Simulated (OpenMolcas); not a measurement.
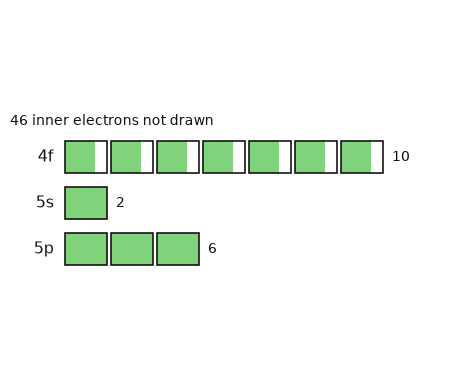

The outer shells of the leading configuration of the lowest level: a box for each of the 2l + 1 orbitals, shaded by the share of the shell that is filled, with the electron count at the right.

## Multiconfigurational calculation: Dy²⁺ complex (part 1 of 2)

Dy²⁺ with 8 ligands (F; cube, 2.5 Å), neutralised by 8 outer point charges of +0.75 e, whose field is part of the energies. Computed at this level: state-averaged CASSCF, active space 10 electrons in the shell 4f, basis ANO-RCC-VDZP on the metal and ANO-RCC-VDZP on the ligands, DKH2 scalar Hamiltonian, spin-orbit coupling by RASSI with atomic mean-field integrals (OpenMolcas).

**Input file**
```
&GATEWAY
Coord
9

Dy 0.0 0.0 0.0
F 1.443376 1.443376 1.443376
F 1.443376 1.443376 -1.443376
F 1.443376 -1.443376 1.443376
F 1.443376 -1.443376 -1.443376
F -1.443376 1.443376 1.443376
F -1.443376 1.443376 -1.443376
F -1.443376 -1.443376 1.443376
F -1.443376 -1.443376 -1.443376
Basis=Dy.ANO-RCC-VDZP,F.ANO-RCC-VDZP
Group=XYZ
NoMove
AngMom=0.0 0.0 0.0
AMFI
RICD
XField
4 Angstrom 0
3.059957 3.059957 3.059957 0.750000
3.059957 3.059957 -3.059957 0.750000
3.059957 -3.059957 3.059957 0.750000
3.059957 -3.059957 -3.059957 0.750000
&SEWARD
&RASSCF
FileOrb=start.orb
Symmetry=1
Spin=5
nActEl=10 0 0
Inactive=35 32
Ras2=0 7
CIRoot=35 35 1
SDav=35
CIMx=300
Iter=150 100
PrWF=0.3
OrbListing=Nothing
MaxOrb=0
LevShft=1.0
>>> COPY $Project.JobIph JOB001
&RASSCF
FileOrb=start.orb
Symmetry=1
Spin=3
nActEl=10 0 0
Inactive=35 32
Ras2=0 7
CIRoot=162 162 1
SDav=210
CIMx=300
Iter=150 100
PrWF=0.3
OrbListing=Nothing
MaxOrb=0
CIOnly
LevShft=1.0
>>> COPY $Project.JobIph JOB002
&RASSCF
FileOrb=start.orb
Symmetry=1
Spin=1
nActEl=10 0 0
Inactive=35 32
Ras2=0 7
CIRoot=162 162 1
SDav=196
CIMx=300
Iter=150 100
PrWF=0.3
OrbListing=Nothing
MaxOrb=0
CIOnly
LevShft=1.0
>>> COPY $Project.JobIph JOB003
&RASSI
NrOfJobIphs=3 32 106 31
1 2 3 4 5 6 7 8 9 10 11 12 13 14 15 16 17 18 19 20 21 22 23 24 25 26 27
28 29 30 31 32
1 2 3 4 5 6 7 8 9 10 11 12 13 14 15 16 17 18 19 20 21 22 23 24 25 26 27
28 29 30 31 32 33 34 35 36 37 38 39 40 41 42 43 44 45 46 47 48 49 50 51
52 53 54 55 56 57 58 59 60 61 62 63 64 65 66 67 68 69 70 71 72 73 74 75
76 77 78 79 80 81 82 83 84 85 86 87 88 89 90 91 92 93 94 95 96 97 98 99
100 101 102 103 104 105 106
1 2 3 4 5 6 7 8 9 10 11 12 13 14 15 16 17 18 19 20 21 22 23 24 25 26 27
28 29 30 31
IphNames
JOB001
JOB002
JOB003
EJob
SpinOrbit
DIPRint=1.0
SOCoupling=1000.0
Subsets=2
Property=9
'ANGMOM' 1 'ANGMOM' 2 'ANGMOM' 3 'MLTPL  1' 1 'MLTPL  1' 2 'MLTPL  1' 3
'AMFI' 1 'AMFI' 2 'AMFI' 3
SOProperty=3
'ANGMOM' 1 'ANGMOM' 2 'ANGMOM' 3
```

The file start.orb holds starting orbitals from an earlier step. A driver script formed the levels outside the program, from RASSI's spin-orbit matrix and the active-space energies, averaged over the components of each term or state.

Hardware: 1 thread of Arm Neoverse V1, 24 GiB of memory available, shared host.

Command:
```bash
OMP_NUM_THREADS=1 MOLCAS_MEM=2457 MOLCAS_PROJECT=a pymolcas a.inp > a.log  # once for each step of the input, in one work folder
```

**Log (extracts)**
```
--- SEWARD ---
Basis set label: DY.ANO-RCC...7S6P4D2F1G.

      Electronic valence basis set:
      ------------------
      Associated Effective Charge  66.000000 au
      Associated Actual Charge     66.000000 au
      Nuclear Model: Point charge

      Shell  nPrim  nBasis  Cartesian Spherical Contaminant
         s      25       7        X
         p      22       6        X
         d      15       4                 X
         f      11       2                 X
         g       4       1                 X
                  Relativistic Douglas-Kroll-Hess integrals:
                    - DKH order of Hamiltonian: 2
                    - DKH order of Properties : 0
                  Atomic mean-field integrals
--- RASSCF ---
Wave function specifications:
      -----------------------------

      Number of closed shell electrons         134
      Number of electrons in active shells      10
      Max number of holes in RAS1 space          0
      Max nr of electrons in RAS3 space          0
      Number of inactive orbitals               67
      Number of active orbitals                  7
      Number of secondary orbitals             106
      Spin quantum number                      2.0
      State symmetry                             1
Orbital specifications:
      -----------------------

      Symmetry species                           1   2
                                                ag  au
      Frozen orbitals                            0   0
      Inactive orbitals                         35  32
      Active orbitals                            0   7
      RAS1 orbitals                              0   0
      RAS2 orbitals                              0   7
      RAS3 orbitals                              0   0
      Secondary orbitals                        57  49
      Deleted orbitals                           0   0
      Number of basis functions                 92  88
      Number of CSFs                            35
      Number of root(s) required                35
      Iter CI   SX   CI       RASSCF       Energy    max ROT     max BLB   max BLB  Level Ln srch  Step   QN
          iter iter root      energy       change     param      element    value   shift minimum  type update
 Nr of preliminary CI iterations:   1
      Total energies have been shifted. Add               -12000.00 au
        1   1   11    0  -943.78299230    0.00E+00  -7.03E-02   22  65 2 -3.78E-01*  0.54   0.00    SX    NO
        2   1   12    0  -944.77317891   -9.90E-01* -1.64E-02   34  41 2  6.34E-02*  0.52   0.00    SX    NO
        3   1   13    0  -944.81672453   -4.35E-02*  1.52E-02   36  43 2 -6.26E-02*  0.38   0.00    SX    NO
        4   1   12    0  -944.82302093   -6.30E-03* -1.49E-02   34  41 2  6.69E-02*  0.50   0.00    SX    NO
        5   1   13    0  -944.82468520   -1.66E-03*  1.42E-02   34  41 2 -6.45E-02*  0.38   0.54    SX   YES
        6   1   12    0  -944.82607536   -1.39E-03* -1.23E-02   34  41 2  5.87E-02*  0.49   0.54    SX   YES
        7   1   13    0  -944.82731340   -1.24E-03*  1.09E-02   34  41 2 -4.89E-02*  0.39   0.55    SX   YES
        8   1   12    0  -944.82774538   -4.32E-04* -9.90E-03   34  41 2  4.60E-02*  0.48   0.52    SX   YES
        9   1   12    0  -944.82828716   -5.42E-04*  9.02E-03   34  41 2 -4.02E-02*  0.40   0.53    SX   YES
       10   1   11    0  -944.82848390   -1.97E-04* -8.38E-03   34  41 2  3.85E-02*  0.47   0.51    SX   YES
        ...
       49   1   10    0  -944.83010891   -1.87E-04*  6.39E-04   34  41 2 -5.54E-03*  0.43   0.72    QN   YES
       50   1    7    0  -944.83014367   -3.48E-05*  7.12E-06   36  43 2  3.99E-05   0.44   0.99    QN   YES
       51   1    5    0  -944.83014370   -2.86E-08* -3.98E-06   36  49 2  3.98E-06   0.44   1.00    QN   YES
       52   1    5    0  -944.83014370   -1.95E-09   2.35E-06   36  49 2  1.83E-06   0.44   1.00    QN   YES
      Convergence after 52 iterations
       53   1    5    0  -944.83014370    7.28E-12   2.35E-06   38  45 2 -4.47E-07   0.44   1.00    QN   YES
      Natural orbitals and occupation numbers for root  1
      sym 2:   1.832173   1.000000   1.167827   1.167827   1.167827   1.832173   1.832173
      Natural orbitals and occupation numbers for root  2
      sym 2:   1.332526   1.028470   1.664134   1.067721   1.369921   1.928200   1.609027
      Natural orbitals and occupation numbers for root  3
      sym 2:   1.104885   1.025061   1.726779   1.264306   1.188960   1.798835   1.891173
::    RASSCF root number  1 Total energy: -12944.90580472
::    RASSCF root number  2 Total energy: -12944.90540975
::    RASSCF root number  3 Total energy: -12944.90540975
::    RASSCF root number  4 Total energy: -12944.90540975
::    RASSCF root number  5 Total energy: -12944.90537173
::    RASSCF root number  6 Total energy: -12944.90521464
::    RASSCF root number  7 Total energy: -12944.90521464
::    RASSCF root number  8 Total energy: -12944.90521464
::    RASSCF root number  9 Total energy: -12944.90406454
::    RASSCF root number 10 Total energy: -12944.90406454
::    RASSCF root number 11 Total energy: -12944.90378549
::    RASSCF root number 12 Total energy: -12944.90378549
::    RASSCF root number 13 Total energy: -12944.90378549
::    RASSCF root number 14 Total energy: -12944.83113748
::    RASSCF root number 15 Total energy: -12944.83015621
::    RASSCF root number 16 Total energy: -12944.83000467
::    RASSCF root number 17 Total energy: -12944.83000467
::    RASSCF root number 18 Total energy: -12944.83000467
::    RASSCF root number 19 Total energy: -12944.82997368
::    RASSCF root number 20 Total energy: -12944.82997368
::    RASSCF root number 21 Total energy: -12944.82997368
::    RASSCF root number 22 Total energy: -12944.78826083
::    RASSCF root number 23 Total energy: -12944.78826083
::    RASSCF root number 24 Total energy: -12944.78804448
::    RASSCF root number 25 Total energy: -12944.78804448
::    RASSCF root number 26 Total energy: -12944.78804448
::    RASSCF root number 27 Total energy: -12944.78780037
::    RASSCF root number 28 Total energy: -12944.78624532
::    RASSCF root number 29 Total energy: -12944.78624532
::    RASSCF root number 30 Total energy: -12944.78624532
--- RASSCF ---
Wave function specifications:
      -----------------------------

      Number of closed shell electrons         134
      Number of electrons in active shells      10
      Max number of holes in RAS1 space          0
      Max nr of electrons in RAS3 space          0
      Number of inactive orbitals               67
      Number of active orbitals                  7
      Number of secondary orbitals             106
      Spin quantum number                      1.0
      State symmetry                             1
Orbital specifications:
      -----------------------

      Symmetry species                           1   2
                                                ag  au
      Frozen orbitals                            0   0
      Inactive orbitals                         35  32
      Active orbitals                            0   7
      RAS1 orbitals                              0   0
      RAS2 orbitals                              0   7
      RAS3 orbitals                              0   0
      Secondary orbitals                        57  49
      Deleted orbitals                           0   0
      Number of basis functions                 92  88
      Number of CSFs                           210
      Number of root(s) required               162
      Iter CI   SX   CI       RASSCF       Energy    max ROT     max BLB   max BLB  Level Ln srch  Step   QN
          iter iter root      energy       change     param      element    value   shift minimum  type update
 Nr of preliminary CI iterations:   1
        1   1    0    0-12944.72909436    0.00E+00   0.00E+00   36  43 2 -9.70E-03*  0.00   0.00    SX    NO
      Natural orbitals and occupation numbers for root  1
      sym 2:   1.402663   1.398905   1.453990   1.429761   1.416409   1.451291   1.446980
      Natural orbitals and occupation numbers for root  2
      sym 2:   1.447495   1.398910   1.433924   1.404991   1.410027   1.449802   1.454851
      Natural orbitals and occupation numbers for root  3
      sym 2:   1.451153   1.399201   1.430713   1.403644   1.415108   1.446134   1.454047
::    RASSCF root number  1 Total energy: -12944.81642811
::    RASSCF root number  2 Total energy: -12944.81642811
::    RASSCF root number  3 Total energy: -12944.81642811
::    RASSCF root number  4 Total energy: -12944.81640421
::    RASSCF root number  5 Total energy: -12944.81640421
::    RASSCF root number  6 Total energy: -12944.81639730
::    RASSCF root number  7 Total energy: -12944.81639730
::    RASSCF root number  8 Total energy: -12944.81639730
::    RASSCF root number  9 Total energy: -12944.81614089
::    RASSCF root number 10 Total energy: -12944.81614089
::    RASSCF root number 11 Total energy: -12944.81614089
::    RASSCF root number 12 Total energy: -12944.81613710
::    RASSCF root number 13 Total energy: -12944.81613508
::    RASSCF root number 14 Total energy: -12944.81613508
::    RASSCF root number 15 Total energy: -12944.81613508
::    RASSCF root number 16 Total energy: -12944.79188782
::    RASSCF root number 17 Total energy: -12944.79188782
::    RASSCF root number 18 Total energy: -12944.79188782
::    RASSCF root number 19 Total energy: -12944.79182435
::    RASSCF root number 20 Total energy: -12944.79182435
::    RASSCF root number 21 Total energy: -12944.79163838
::    RASSCF root number 22 Total energy: -12944.79163838
::    RASSCF root number 23 Total energy: -12944.79163838
::    RASSCF root number 24 Total energy: -12944.79106075
::    RASSCF root number 25 Total energy: -12944.79106075
::    RASSCF root number 26 Total energy: -12944.79106075
::    RASSCF root number 27 Total energy: -12944.78253263
::    RASSCF root number 28 Total energy: -12944.78253263
::    RASSCF root number 29 Total energy: -12944.78226176
::    RASSCF root number 30 Total energy: -12944.78226176
--- RASSCF ---
Wave function specifications:
      -----------------------------

      Number of closed shell electrons         134
      Number of electrons in active shells      10
      Max number of holes in RAS1 space          0
      Max nr of electrons in RAS3 space          0
      Number of inactive orbitals               67
      Number of active orbitals                  7
      Number of secondary orbitals             106
      Spin quantum number                      0.0
      State symmetry                             1
Orbital specifications:
      -----------------------

      Symmetry species                           1   2
                                                ag  au
      Frozen orbitals                            0   0
      Inactive orbitals                         35  32
      Active orbitals                            0   7
      RAS1 orbitals                              0   0
      RAS2 orbitals                              0   7
      RAS3 orbitals                              0   0
      Secondary orbitals                        57  49
      Deleted orbitals                           0   0
      Number of basis functions                 92  88
      Number of CSFs                           196
      Number of root(s) required               162
      Iter CI   SX   CI       RASSCF       Energy    max ROT     max BLB   max BLB  Level Ln srch  Step   QN
          iter iter root      energy       change     param      element    value   shift minimum  type update
 Nr of preliminary CI iterations:   1
        1   1    0    0-12944.65404764    0.00E+00   0.00E+00   36  43 2 -1.69E-02*  0.00   0.00    SX    NO
      Natural orbitals and occupation numbers for root  1
      sym 2:   1.795854   1.068475   1.324133   1.270973   1.288022   1.657203   1.595340
      Natural orbitals and occupation numbers for root  2
      sym 2:   1.644177   1.068477   1.266588   1.328906   1.285676   1.794530   1.611647
      Natural orbitals and occupation numbers for root  3
      sym 2:   1.618243   1.068467   1.307354   1.270121   1.311136   1.811487   1.613193
::    RASSCF root number  1 Total energy: -12944.76279046
::    RASSCF root number  2 Total energy: -12944.76279046
::    RASSCF root number  3 Total energy: -12944.76279046
::    RASSCF root number  4 Total energy: -12944.76245009
::    RASSCF root number  5 Total energy: -12944.76245009
::    RASSCF root number  6 Total energy: -12944.76242347
::    RASSCF root number  7 Total energy: -12944.76242347
::    RASSCF root number  8 Total energy: -12944.76242347
::    RASSCF root number  9 Total energy: -12944.76240098
::    RASSCF root number 10 Total energy: -12944.76179378
::    RASSCF root number 11 Total energy: -12944.76179378
::    RASSCF root number 12 Total energy: -12944.76179378
::    RASSCF root number 13 Total energy: -12944.76149277
::    RASSCF root number 14 Total energy: -12944.76149277
::    RASSCF root number 15 Total energy: -12944.76148949
::    RASSCF root number 16 Total energy: -12944.76148949
::    RASSCF root number 17 Total energy: -12944.76148949
::    RASSCF root number 18 Total energy: -12944.74654897
::    RASSCF root number 19 Total energy: -12944.74654897
::    RASSCF root number 20 Total energy: -12944.74552736
::    RASSCF root number 21 Total energy: -12944.74552736
::    RASSCF root number 22 Total energy: -12944.74552736
::    RASSCF root number 23 Total energy: -12944.73426836
::    RASSCF root number 24 Total energy: -12944.73426836
::    RASSCF root number 25 Total energy: -12944.73426836
::    RASSCF root number 26 Total energy: -12944.73304615
::    RASSCF root number 27 Total energy: -12944.73304615
::    RASSCF root number 28 Total energy: -12944.73301322
::    RASSCF root number 29 Total energy: -12944.73301322
::    RASSCF root number 30 Total energy: -12944.73301322
```

(Continued in part 2.) Outcome of the run: converged.

The OpenMolcas run behind this (9 atoms in its input) took 2.8 min (wall time) on one thread of Arm Neoverse V1. The machine was shared, so the time is rough.
